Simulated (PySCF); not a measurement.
```xyz
10
charge 0, multiplicity 1
Si   -0.8464    1.0732   -0.1569
N     0.4148    0.0016   -0.5336
C     0.6799   -1.2212    0.1985
H    -2.0968    0.2996    0.0085
H    -0.9143    2.0962   -1.2231
Cl   -0.6110    2.1009    1.6303
H     1.2264    0.3794   -0.9976
H     1.3643   -1.0778    1.0425
H    -0.2571   -1.6159    0.5985
H     1.0991   -1.9854   -0.4612
```

What structure does this define?

It has 10 atoms: 1 carbon, 6 hydrogen, 1 chlorine, 1 nitrogen and 1 silicon (CH₆ClNSi). The point group is C1. Coordination, clear cases only: 1 Si tetrahedral; 1 C tetrahedral.

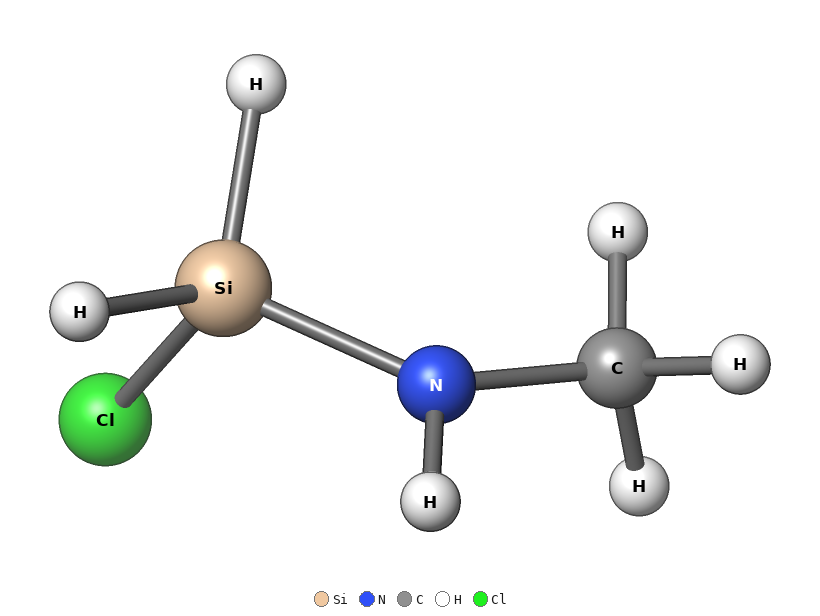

Figure drawn from computed geometries.

The CCSD(T)/def2-TZVPP run behind this (10 atoms in its input) took 15 min of wall time on 4 threads of Intel Xeon at 2.5 GHz. The host was shared with other jobs, which can slow a run.
